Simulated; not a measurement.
System: AlCdBS4 (built on the sites of a database entry of Al2CdS4), space group I-4.

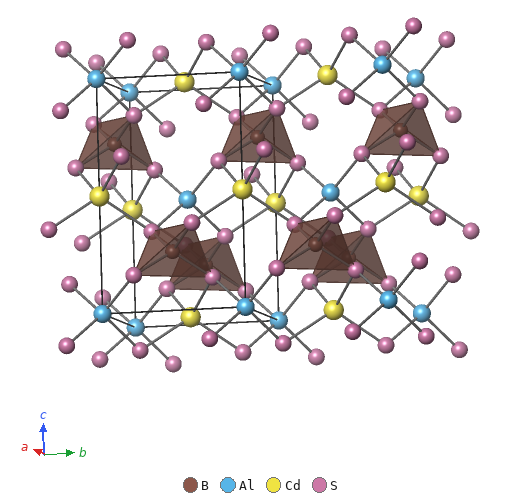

The structure (boron brown, aluminium blue, cadmium yellow, sulfur pink). 1×2×1 conventional cells are drawn. Some periodic images of atoms are drawn too.

```
B Al Cd S
1.0
    -2.79394    2.79394    4.49427
     2.79394   -2.79394    4.49427
     2.79394    2.79394   -4.49427
B Al Cd S
1 1 1 4
Cartesian
  0.0000 2.7939 2.2471
  0.0000 0.0000 0.0000
  0.0000 0.0000 4.4943
  1.0843 1.5051 1.3083
  1.5051 4.5036 -1.3083
  1.7097 1.2888 5.8026
  1.2888 -1.7097 3.1859
```

Level of theory: DFT PBEsol, scalar-relativistic, plane waves, PAW. Settings: cutoff 420 eV, 8×8×8 k-mesh, fixed occupations. The starting cell was built on a prototype and not taken from a measurement, so the phase need not exist.

Question: Give the high-frequency dielectric tensor at this level of theory.

With one main axis (tetragonal system), two principal values must be equal and the third, along that axis, is free. The principal values of the high-frequency dielectric tensor are 5.64, 5.73 and 5.73.

High-frequency dielectric tensor:

```
5.73 0.00 0.00
0.00 5.73 0.00
0.00 0.00 5.64
```

Run time: 2.7 min on 8 threads of Intel Xeon Platinum 8488C (Sapphire Rapids), shared host (DFPT phonons, PBEsol, AlCdBS4, 7 atoms, k-mesh 8×8×8, cutoff 420 eV).

[Logs are printed without paths, hosts, clocks, repeated set-up lines and the standing remarks that a program may print on its own settings, such as how far it seeks lower states.]

[Hosts, paths, dates, database ids (printed as entryN), source tags and the programs' standing remarks are cut or masked in the printed files.]
